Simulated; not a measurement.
# Cl$_{2}$H$_{4}$Si$_{2}$···H$_{2}$O: what the fields show

```xyz
11

Si   -0.5210    0.8000   -0.9066
Si    0.9592   -0.8561   -0.5103
Cl   -0.3484    1.2908   -2.9274
Cl    0.0334    2.4635    0.2366
H    -1.9525    0.5276   -0.6586
H    -0.0675   -0.6136    2.0037
O    -1.0042   -0.4095    1.8694
H     0.3732   -2.1946   -0.8039
H     1.4747   -0.8550    0.8913
H     2.1395   -0.6492   -1.3949
H    -1.0866    0.4962    2.2008
```

Not at a stationary point (largest force 1.2 eV/Å).

Computed with an electronic-structure code, RKS B3LYP-D4/def2-SVP.

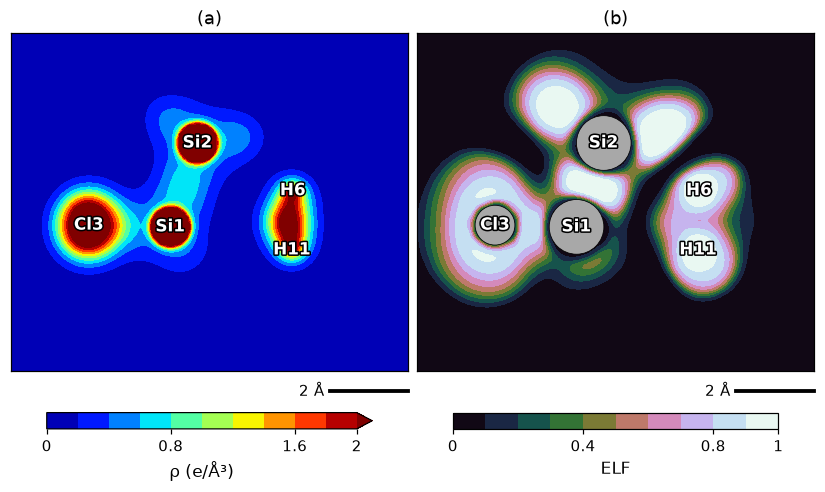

Figure 1. (a) total electron density; (b) ELF on the plane of atoms Si2, Si1 and Cl3. Grey discs cover the atomic cores in the ELF map.

Question: Read the bonding off the picture.

Answer: Atoms in the plane: Si, Cl and H. Si–Cl (2.09 Å): ρ at the midpoint is about 0.82 e/Å³; the ELF peaks at about 0.90 between the atoms: a shared but strongly polarised pair. Si–Si (2.26 Å): ρ at the midpoint is about 0.75 e/Å³; the ELF peaks at about 1 between the atoms (localised, covalent bonding). The ELF also peaks beside Cl3, away from the bonds: lone-pair regions.

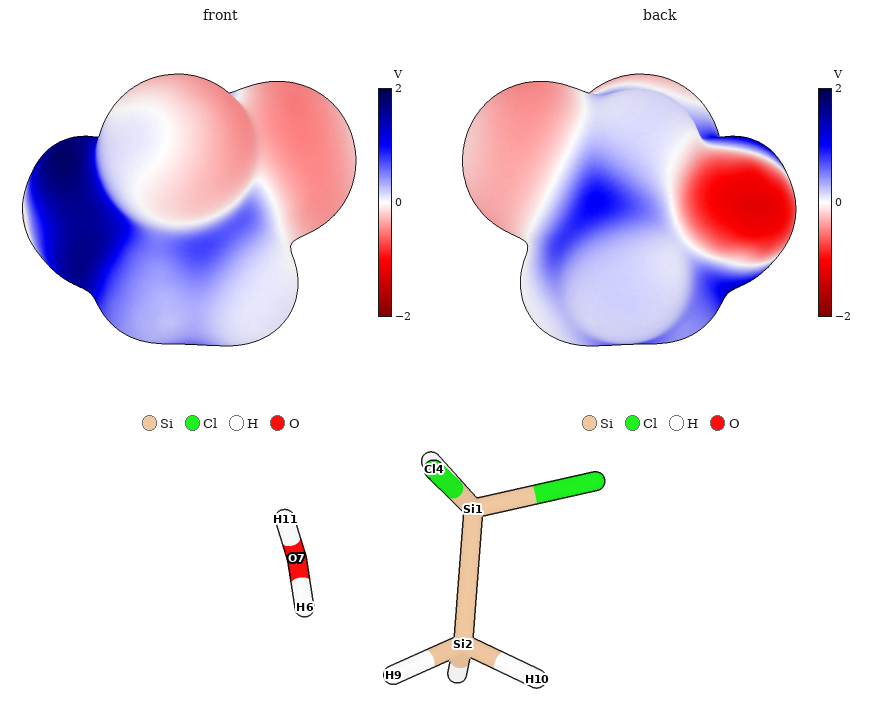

Figure 2. The electrostatic potential painted on the density surface at 0.001 e/bohr³, seen from the front and from behind; the colour scale runs from red (negative) to blue (positive). The bare structure is drawn below in the same view.

Question: Where is the surface potential most negative and most positive?

Answer: The most negative region (about −1.2 V, or −28 kcal/mol for a unit charge) lies over O7, the most positive (about +1.8 V, or +42 kcal/mol for a unit charge) over H11. O7 is a likely acceptor of a hydrogen bond.

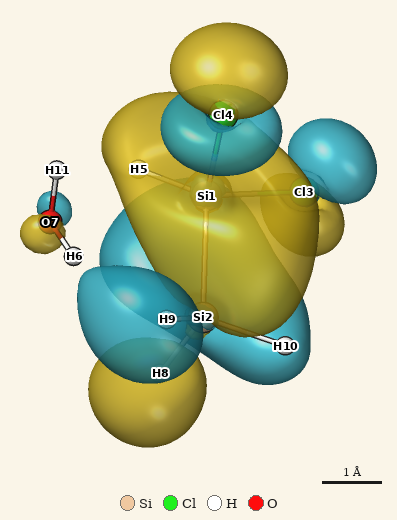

Figure 3. One frontier orbital at ±0.06 Å⁻³ᐟ² (yellow and cyan are the two phases), seen at an oblique angle.

Question: Which orbital is it: HOMO or LUMO?

Answer: The LUMO, at −0.59 eV. It lies mainly on Si1 (about 35 %), Si2 (about 25 %), Cl4 (about 15 %), Cl3 (about 5 %) and H8 (about 5 %); π-bonding across Si1–Si2.

Cost: the B3LYP-D4/def2-SVP relaxation behind this (11 atoms in its input) took 27 s of wall time on 2 threads of Intel Xeon 6975P-C (Granite Rapids), with a peak memory of 0.32 GiB. Launch command: `dft run input.yaml --threads 2 --pin off --max-ram 3072MiB --backend cpu --events-out ev --progress --plain --runs-dir out`. The host was shared, and the program was a development build.
